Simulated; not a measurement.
BH4O3Br: several calculations on one system

**1. Relaxation**

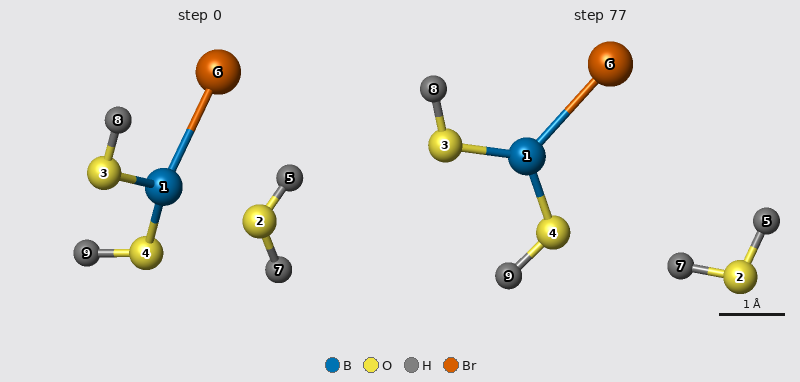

The structure of BH$_{4}$O$_{3}$Br (started from a transition state, displaced along its imaginary mode) before (left) and after (right) a relaxation, at one scale.

A ball-and-stick model, seen at a tilt.

These are results of RKS PBE0-D4/def2-TZVP, not measurements. (force threshold 0.005 eV/Å; at most 200 steps)

What changed between the two?

Answer. The largest move after the best rigid fit is that of O2, 1.67 Å. Largest moves by element: O 1.67 Å, H 1.51 Å, Br 0.97 Å, B 0.76 Å. Among the contacts that change: B1–O2 1.709 → 3.810 Å, H5–Br6 2.302 → 3.442 Å, O2–Br6 2.777 → 3.878 Å, B1–Br6 2.107 → 1.934 Å. Among the angles between lasting bonds that change: O3–B1–Br6 113.1° → 121.6°, B1–O3–H8 109.0° → 114.3°, O3–B1–O4 117.6° → 121.1°. The energy falls by 0.774 eV in 66 accepted moves (77 points after the start). The largest force component goes from 8.2 to 0.0023 eV/Å. The line search rejected the trial steps at points 13, 15, 22, 26, 28, 29, 35, 37 and more of the run, counted from 0. The forces were under the threshold at step 60 (counted from 0), but the run went on from there. The run took 2.5 min on 8 threads of Arm Neoverse V1, on a shared host.

**2. Relaxation**

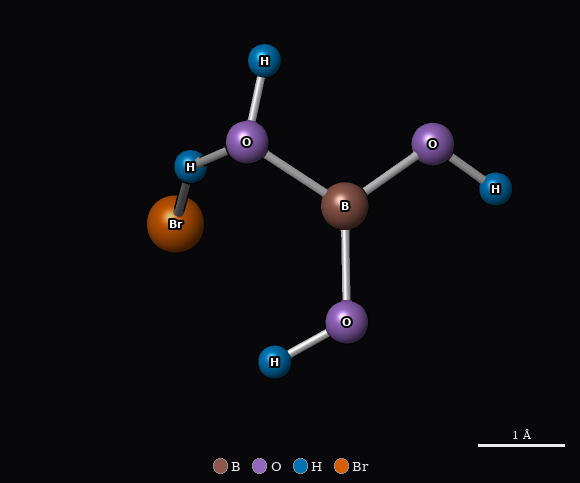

Starting structure of BH$_{4}$O$_{3}$Br (started from a transition state, displaced along its imaginary mode). Style: ball-and-stick. Shown at a tilt.

Theory: RKS PBE0-D4/def2-TZVP.

The input:
```yaml
crystal:
  periodic: [false, false, false]
  atoms:
    - {symbol: B, position_ang: [0.040255, -0.309973, -0.486070]}
    - {symbol: O, position_ang: [0.163558, 1.083905, -0.538369]}
    - {symbol: O, position_ang: [1.094047, -1.109692, -0.145641]}
    - {symbol: O, position_ang: [-1.194827, -0.775808, -0.750081]}
    - {symbol: H, position_ang: [0.129096, 1.279588, 0.726088]}
    - {symbol: Br, position_ang: [-0.058230, 0.798107, 2.287846]}
    - {symbol: H, position_ang: [-0.639852, 1.480524, -0.924332]}
    - {symbol: H, position_ang: [1.766823, -0.728249, 0.435315]}
    - {symbol: H, position_ang: [-1.300870, -1.718403, -0.604657]}
basis:
  gaussian: {orbitals: def2-TZVP}
hamiltonian: {xc: pbe0, dispersion: d4}
relax: {f_tol: 0.005, max_steps: 200}
```

Run as
```bash
dft run in.yaml --threads 8 --pin off --events-out ev --progress --plain --max-ram 19148MiB
```

### Where does the relaxation end?

After 18 accepted moves (19 points after the start) the energy has fallen by 15.7 kcal/mol. The largest force component goes from 1.3 to 0.0022 eV/Å. The line search rejected the trial step at point 9 of the run, counted from 0. The largest move after the best rigid fit is that of Br6, 1.67 Å. Largest moves by element: Br 1.67 Å, H 1.20 Å, O 0.86 Å, B 0.34 Å. Among the contacts that change: B1–Br6 2.989 → 3.863 Å, O2–H5 1.280 → 1.842 Å, O2–Br6 2.849 → 3.226 Å, H5–Br6 1.645 → 1.445 Å. Among the angles between lasting bonds that change: O2–B1–O4 114.7° → 118.2°, B1–O3–H8 117.1° → 114.3°, B1–O2–H7 110.3° → 112.9°. Among other motions, groups turn about B1–O3 by about 30°.

Final geometry:

```xyz
9

B    -0.2672   -0.4605   -0.4962
O    -0.4442    0.8808   -0.2252
O     0.5704   -1.2135    0.2605
O    -0.9539   -1.0032   -1.5397
H     0.5043    1.5735    1.1932
Br    1.4137    1.5859    2.3161
H    -1.0593    1.3056   -0.8278
H     1.0051   -0.7303    0.9718
H    -0.7688   -1.9382   -1.6526
```

The end point in the same view:

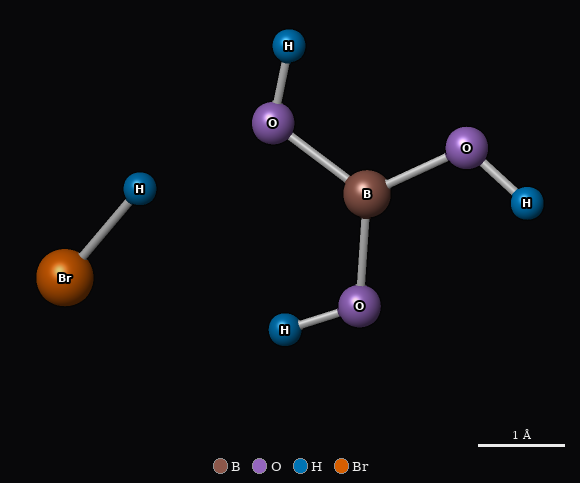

**3. Reaction**

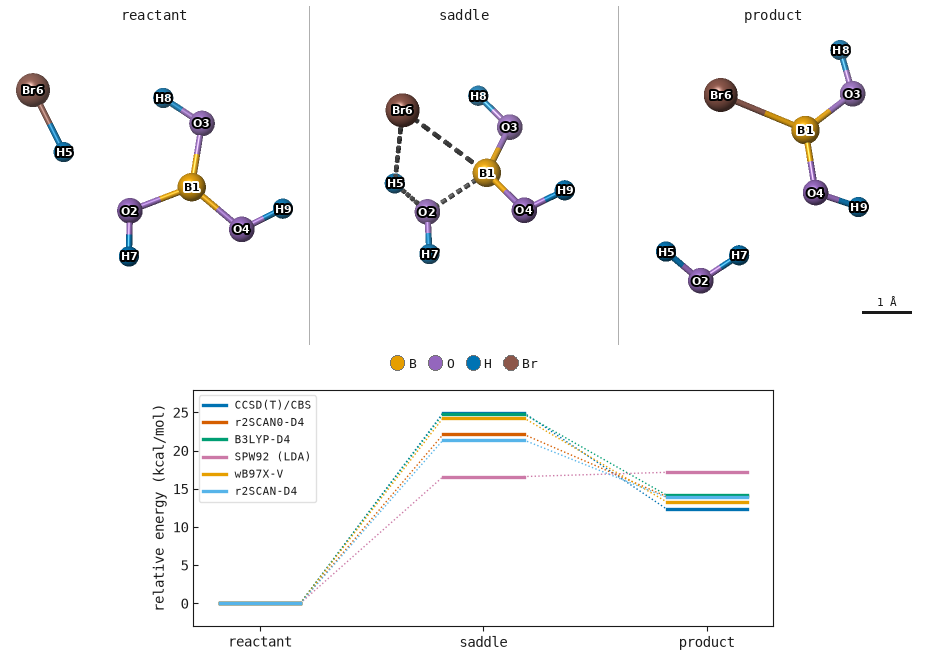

A reaction step of BH₄O₃Br, with its energy diagram. A ball-and-stick model, seen at a tilt. Dashed sticks mark bonds that form or break.

Stationary points at PBE0-D4/def2-TZVP, single-point energies with CCSD(T)/CBS, r2SCAN0-D4, B3LYP-D4, SPW92 (LDA), wB97X-V, r2SCAN-D4 (def2-TZVPP where no basis is named). The energies are electronic, without zero-point or thermal terms, and both ends are the minima reached downhill from the saddle, with any fragments still in contact. CCSD(T)/CBS stands for a frozen-core estimate: MP2 correlation extrapolated from def2-TZVPP and def2-QZVPP, CCSD(T) minus MP2 from the smaller set.

Question: Describe the step and its energetics.

Answer: Counted by bonded pieces, the reactant holds BH₃O₃ + HBr and the product holds BH₂BrO₂ + H₂O. From the reactant over the saddle to the product, bonds form: B1–Br6 (3.86 → 2.55 → 1.93 Å), O2–H5 (1.84 → 1.05 → 0.96 Å). Bonds break: B1–O2 (1.38 → 1.54 → 3.81 Å), H5–Br6 (1.45 → 1.95 → 3.44 Å). The saddle has one imaginary mode, 282i cm⁻¹. With CCSD(T)/CBS the barrier is 25.0 kcal/mol from the reactant and 12.6 kcal/mol from the product, and the product lies 12.4 kcal/mol above the reactant.

```csv
level,barrier from the reactant (kcal/mol),barrier from the product (kcal/mol),the product less the reactant (kcal/mol)
CCSD(T)/CBS,25.0,12.6,12.4
r2SCAN0-D4,22.1,8.1,14.0
B3LYP-D4,24.8,10.6,14.2
SPW92 (LDA),16.6,−0.6,17.2
wB97X-V,24.3,11.0,13.3
r2SCAN-D4,21.4,7.5,13.9
```

Against CCSD(T)/CBS, B3LYP-D4 comes closest on the barrier from the reactant (−0.2 kcal/mol) and SPW92 (LDA) misses most (−8.4 kcal/mol).
